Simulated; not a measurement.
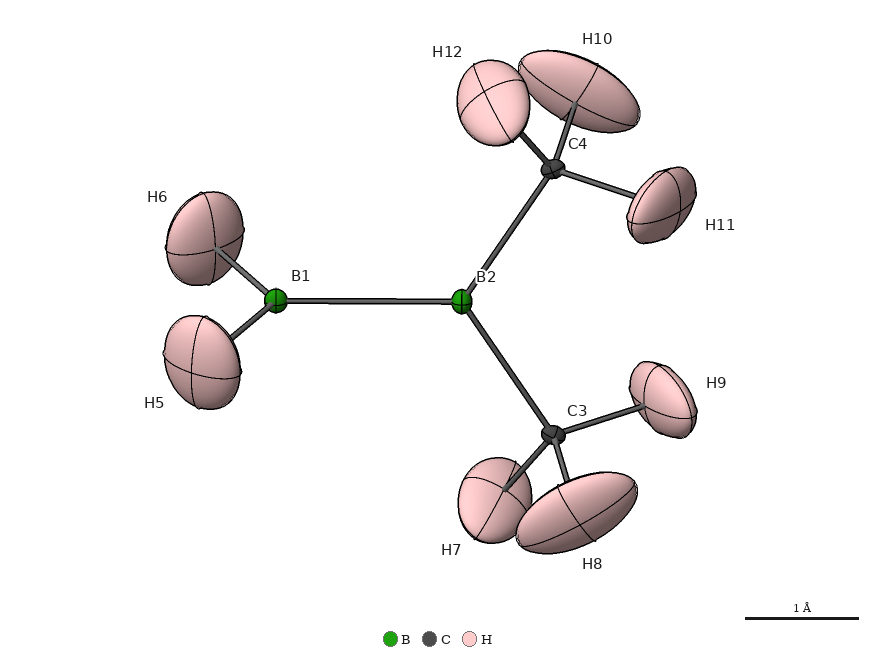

Displacement ellipsoids at the 50 % level, enlarged 1.5 times, from the internal vibrations of the free molecule (harmonic, no overall translation or rotation; no half-axis is drawn under 0.075 Å). Vibrations computed with RKS PBE0-D4/def2-TZVP. Temperature: 0 K (zero-point motion alone).

> Which atom has the largest mean-square displacement?

H8, H10, with U_eq = 0.0311 Å².

> Does H10 move more along its bond or across it?

Across it: the root-mean-square amplitude is 0.076 Å along the bond and up to 0.254 Å across, since bending and torsion are softer than stretching.

List U_eq and the three principal root-mean-square amplitudes for each kind of atom.

```
   atom  U_eq (Å²)   rms amplitudes (Å)
     B1     0.0020  0.034, 0.044, 0.053
     B2     0.0022  0.039, 0.048, 0.053
 C3, C4     0.0015  0.026, 0.038, 0.047
 H5, H6     0.0257  0.084, 0.165, 0.207
H7, H12     0.0253  0.079, 0.144, 0.222
H8, H10     0.0311  0.076, 0.151, 0.254
H9, H11     0.0268  0.081, 0.141, 0.232
```

Time and hardware: the PBE0-D4/def2-TZVP vibrational analysis behind this (12 atoms in its input) took 2.4 min (wall time) on 2 threads of Arm Neoverse V2. The command was `dft run in.yaml --threads 2 --pin off --events-out ev --progress --plain --max-ram 4352MiB`. The host was shared, and the program was a development build.
